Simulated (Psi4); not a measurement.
# UHF/3-21G run of C2F5 (pentafluoroethyl)

What is the vertical doublet–quartet gap of C2F5 (pentafluoroethyl) at UHF/3-21G? 

The results are computed with Psi4 1.11.

## (1) The system as given

The species is C2F5 (7 atoms), meant as a doublet with charge 0. SMILES: `F[C](F)C(F)(F)F`. Geometry: relaxed at PBE0-D4/def2-TZVP.

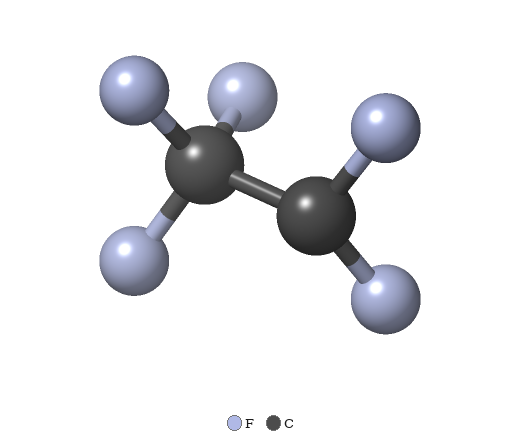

Viewed from a chosen angle; fluorine light blue, carbon dark grey.

## (2) A single-point energy at UHF/3-21G

Contents of calc.inp:

```
memory 2.2 GB

molecule {
  0 2
  F
  C 1 r2
  F 2 r3 1 a3
  C 2 r4 3 a4 1 d4
  F 4 r5 2 a5 3 d5
  F 4 r6 5 a6 2 d6
  F 4 r7 5 a7 6 d7

  r2 = 1.312226
  r3 = 1.312222
  a3 = 112.19077
  r4 = 1.514308
  a4 = 114.38599
  d4 = 132.43862
  r5 = 1.326761
  a5 = 109.75704
  d5 = 174.43932
  r6 = 1.326779
  a6 = 109.3566
  d6 = 120.43374
  r7 = 1.337522
  a7 = 108.14647
  d7 = 117.54788
  symmetry c1
  no_reorient
  no_com
}

set reference uhf
set puream true
set e_convergence 1e-09
set d_convergence 1e-08
set scf_type pk
set maxiter 100

e_tot, wfn = energy('hf/3-21G', return_wfn=True)
oeprop(wfn, 'QUADRUPOLE', 'MULLIKEN_CHARGES', 'MAYER_INDICES')
```

Command:

```bash
$ psi4 -i calc.inp -o calc.out -n 1
```

calc.out:

```text
[...]
  Running in c1 symmetry.
[...]
  Nuclear repulsion =  346.112020387941186
[...]
  Multiplicity = 2
[...]
  Nalpha       = 29
  Nbeta        = 28
[...]
    Number of basis functions: 63
[...]
   @UHF iter   1:  -569.61019462650063   -6.00306e-01   8.99993e-03 ADIIS/DIIS
[...]
   @UHF iter  15:  -569.77202967765629   -1.36424e-12   7.62748e-09 DIIS
[...]
   @S^2 Observed:                7.558294209E-01
[...]
    Orbital Energies [Eh]
    ---------------------
    Alpha Occupied:
       1A    -26.252006     2A    -26.251560     3A    -26.248786
       4A    -26.248040     5A    -26.243088     6A    -11.504164
       7A    -11.421160     8A     -1.776180     9A     -1.739758
      10A     -1.676849    11A     -1.665986    12A     -1.664987
      13A     -1.096245    14A     -0.940229    15A     -0.877649
      16A     -0.858867    17A     -0.854636    18A     -0.810129
      19A     -0.803552    20A     -0.746129    21A     -0.726397
      22A     -0.720946    23A     -0.720155    24A     -0.684835
      25A     -0.677007    26A     -0.673669    27A     -0.667275
      28A     -0.613790    29A     -0.463733
    Alpha Virtual:
[...]
  @UHF Final Energy:  -569.77202967765629
   => Energetics <=
    Nuclear Repulsion Energy =            346.1120203879411861
    One-Electron Energy =               -1481.2979013514068356
    Two-Electron Energy =                 565.4138512858094145
    Total Energy =                       -569.7720296776562918
  UHF NO Occupations:
  HONO-2 :   27  A 1.9994239
  HONO-1 :   28  A 1.9987143
[...]
 Multipole Moments:
 ------------------------------------------------------------------------------------
     Multipole            Electronic (a.u.)      Nuclear  (a.u.)        Total (a.u.)
 ------------------------------------------------------------------------------------
 L = 1.  Multiply by 2.5417464519 to convert [e a0] to [Debye]
 Dipole X            :          0.0202507            0.2743546            0.2946053
 Dipole Y            :          0.0453165           -0.0199863            0.0253302
 Dipole Z            :          0.0302408           -0.0135730            0.0166678
 Magnitude           :                                                    0.2961616
 L = 2.  Multiply by 1.3450342976 to convert [e a0^2] to [Debye ang]
 Quadrupole XX       :       -151.1414524          124.7170678          -26.4243846
 Quadrupole XY       :         73.5856206          -73.1419700            0.4436506
[...]
  Mulliken Charges: (a.u.)
   Center  Symbol    Alpha    Beta     Spin     Total
       1     F     4.70212  4.66367  0.03845 -0.36579
       2     C     3.08999  2.13773  0.95226  0.77227
       3     F     4.70212  4.66368  0.03844 -0.36580
       4     C     2.42997  2.48237 -0.05239  1.08766
       5     F     4.68678  4.68944 -0.00265 -0.37622
       6     F     4.68679  4.68945 -0.00265 -0.37624
       7     F     4.70222  4.67366  0.02856 -0.37588
   Total alpha = 29.00000, Total beta = 28.00000, Total charge =  0.00000
  Mayer Bond Indices:
[...]
```

Wall time 3.3 s (1 thread of Intel Xeon Platinum 8259CL at 2.50GHz (Skylake/Cascade Lake), shared host); peak memory 0.21 GiB.

## (3) The quartet at the same level

Contents of c2f5.xyz:

```xyz
7
C2F5
F      1.561030    -0.846020     0.512950
C      0.322010    -0.468420     0.723150
F     -0.464130    -1.481230     1.002660
C     -0.228340     0.480800    -0.320510
F      0.577960     1.527090    -0.444820
F     -1.434800     0.896110     0.043240
F     -0.333720    -0.108340    -1.516660
```

Contents of run.py:

```python
import psi4

psi4.set_memory(2200000000)
psi4.set_num_threads(1)
psi4.set_output_file('run.log', False)

with open('c2f5.xyz') as f:
    atoms = ''.join(f.readlines()[2:])
geom = psi4.geometry('0 4\n' + atoms + 'symmetry c1\nno_reorient\nno_com')

psi4.set_options({
    'reference': 'uhf',
    'puream': True,
    'e_convergence': 1e-09,
    'd_convergence': 1e-08,
    'scf_type': 'pk',
    'maxiter': 100,
})

E, wfn = psi4.energy('hf/3-21G', return_wfn=True)
psi4.oeprop(wfn, 'DIPOLE', 'MULLIKEN_CHARGES', 'LOWDIN_CHARGES', title='HF')
print('E =', round(E, 9))
```

Command:

```bash
$ python run.py
```

run.log:

```text
[...]
  Running in c1 symmetry.
[...]
  Nuclear repulsion =  346.112002362467138
[...]
  Multiplicity = 4
[...]
  Nalpha       = 30
  Nbeta        = 27
[...]
    Number of basis functions: 63
[...]
   @UHF iter   1:  -569.13117476813136   -1.21287e-01   8.47316e-03 DIIS/ADIIS
[...]
   @UHF iter  20:  -569.28251581797906   -1.70530e-12   7.32024e-09 DIIS
[...]
   @S^2 Observed:                3.772225683E+00
[...]
    Orbital Energies [Eh]
    ---------------------
    Alpha Occupied:
       1A    -26.271788     2A    -26.271077     3A    -26.260676
       4A    -26.260305     5A    -26.260071     6A    -11.508878
       7A    -11.438573     8A     -1.801306     9A     -1.759874
      10A     -1.708759    11A     -1.694064    12A     -1.684706
      13A     -1.152485    14A     -0.959811    15A     -0.907892
      16A     -0.892197    17A     -0.875835    18A     -0.845323
      19A     -0.818129    20A     -0.776935    21A     -0.759414
      22A     -0.752708    23A     -0.736753    24A     -0.701935
      25A     -0.697129    26A     -0.692147    27A     -0.685742
      28A     -0.677447    29A     -0.478959    30A     -0.105355
    Alpha Virtual:
[...]
  @UHF Final Energy:  -569.28251581797906
   => Energetics <=
    Nuclear Repulsion Energy =            346.1120023624671376
    One-Electron Energy =               -1480.5961402345351416
    Two-Electron Energy =                 565.2016220540889435
    Total Energy =                       -569.2825158179790606
  UHF NO Occupations:
  HONO-2 :   28  A 1.0000000
  HONO-1 :   29  A 1.0000000
[...]
 Multipole Moments:
 ------------------------------------------------------------------------------------
     Multipole            Electronic (a.u.)      Nuclear  (a.u.)        Total (a.u.)
 ------------------------------------------------------------------------------------
 L = 1.  Multiply by 2.5417464519 to convert [e a0] to [Debye]
 Dipole X            :          0.5216204           -0.5308619           -0.0092415
 Dipole Y            :          0.2175871           -0.0703545            0.1472326
 Dipole Z            :          2.4348008           -2.2824679            0.1523329
 Magnitude           :                                                    0.2120570
[...]
  Mulliken Charges: (a.u.)
   Center  Symbol    Alpha    Beta     Spin     Total
       1     F     4.76877  4.52859  0.24018 -0.29737
       2     C     3.43575  1.95065  1.48510  0.61360
       3     F     4.76878  4.52859  0.24019 -0.29737
       4     C     2.78005  2.31928  0.46078  0.90067
       5     F     4.76507  4.53001  0.23506 -0.29508
       6     F     4.76505  4.53001  0.23505 -0.29506
       7     F     4.71652  4.61287  0.10364 -0.32939
   Total alpha = 30.00000, Total beta = 27.00000, Total charge = -0.00000
  Lowdin Charges: (a.u.)
[...]
```

The script printed:

```text
E = -569.282515818
```

Run time: 2.7 s. Hardware: 1 thread of Intel Xeon Platinum 8259CL at 2.50GHz (Skylake/Cascade Lake), shared host; peak memory 0.21 GiB.

## (4) Results

Level: UHF/3-21G.

```
                                        quantity          value
                           doublet: total energy  -569.77203 Eh
                          doublet: dipole moment         0.75 D
     doublet: HOMO energy (highest over α and β)      -12.62 eV
      doublet: LUMO energy (lowest over α and β)        2.26 eV
                                   doublet: ⟨S²⟩          0.756
                           quartet: total energy  -569.28252 Eh
                          quartet: dipole moment         0.54 D
     quartet: HOMO energy (highest over α and β)       -2.87 eV
                                   quartet: ⟨S²⟩          3.772
vertical energy of the quartet above the doublet      13.320 eV
```

At this shape the quartet lies 13.32 eV (307 kcal/mol) above the doublet.
